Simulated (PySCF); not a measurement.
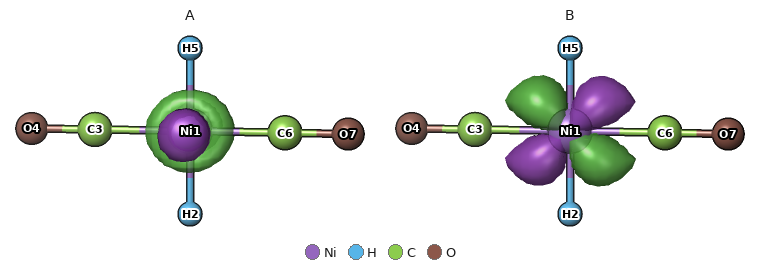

Trans-NiH2(CO)2 (C₂H₂NiO₂). Pipek–Mezey orbitals, occupied; each surface holds about 80 % of the orbital's density. Energies are diagonal elements of the Fock matrix.

PySCF calculation, CAM-B3LYP/def2-TZVP, gas phase; geometry: GFN2-xTB. This is a single-reference result, which may miss multireference character in this system. No frequency check shows the geometry to be a minimum. GFN2-xTB bond lengths at metals and heavier atoms can be off by up to 0.1 Å and shapes distorted, which carries into these values.

Input script:

```python
import numpy as np
from pyscf import gto, scf, dft, lo
from pyscf.data.elements import chemcore

def solve(mol, dm0=None, hcore=None):
    mf = (dft.UKS if mol.spin else dft.RKS)(mol, xc='camb3lyp')
    mf.grids.level = 3
    mf = mf.density_fit(auxbasis='def2-universal-jkfit')
    mf.conv_tol, mf.max_cycle = 1e-8, 80
    if hcore is not None:
        mf.get_hcore = lambda *args: hcore
    mf.kernel(dm0)
    if not mf.converged:
        mf = mf.newton().run(mf.mo_coeff, mf.mo_occ, max_cycle=30)
    assert mf.converged, 'SCF not converged'
    return mf

mol = gto.M(atom='''
Ni    -0.00007    -0.00182     0.00000
H     -0.00015     1.47528     0.00000
C      1.70029     0.00022     0.00000
O      2.83131     0.00303     0.00000
H     -0.00015    -1.47543     0.00000
C     -1.70013     0.00022     0.00000
O     -2.83116     0.00303     0.00000
''', basis='def2-tzvp', charge=0, spin=0, verbose=4)
mf = solve(mol)
occ_all = mf.mo_coeff[:, mf.mo_occ > 0]
occ = occ_all[:, chemcore(mol):]
pm = lo.PM(mol, occ, pop_method='meta_lowdin')
loc = pm.kernel()
for _ in range(5):
    new, stable = pm.stability_jacobi(return_status=True)
    if stable:
        break
    loc = pm.kernel(new)
fock, s = mf.get_fock(), mf.get_ovlp()
ortho = lo.orth_ao(mol, 'meta_lowdin')
labels = mol.ao_labels(fmt=None)
vir = loc[:, :0]
both = np.hstack([loc, vir])
p = (ortho.T @ s @ both) ** 2
pop = np.array([p[[l[0] == a for l in labels]].sum(0) for a in range(mol.natm)])
spd = np.array([[p[[l[0] == a and l[2][-1] == k for l in labels]].sum(0) for k in 'spd'] for a in range(mol.natm)])
eps = np.einsum('pi,pq,qi->i', both, fock, both)
for i in np.argsort(eps):
    top = np.argsort(-pop[:, i])[:3]
    print('%3d %s %9.4f Eh ' % (i + 1, 'occ' if i < loc.shape[1] else 'vir', eps[i]), '  '.join('%s%d %.3f' % (mol.atom_symbol(a), a + 1, pop[a, i]) for a in top))
np.savez('result.npz', c=both, nocc=loc.shape[1], pop=pop, spd=spd, eps=eps, e=mf.e_tot)
```

Command:

```sh
OMP_NUM_THREADS=1 python input.py
```

The run took 35 s on 1 thread of Arm Neoverse V2, on a shared host, peak memory 0.71 GiB.

### Name the orbitals, with their atomic make-up and energies.

By panel:
- A: d orbital on Ni1 (Ni1 100 %; −12.4 eV)
- B: d orbital on Ni1 (Ni1 91 %, C6 4 %, C3 4 %; −11.7 eV)
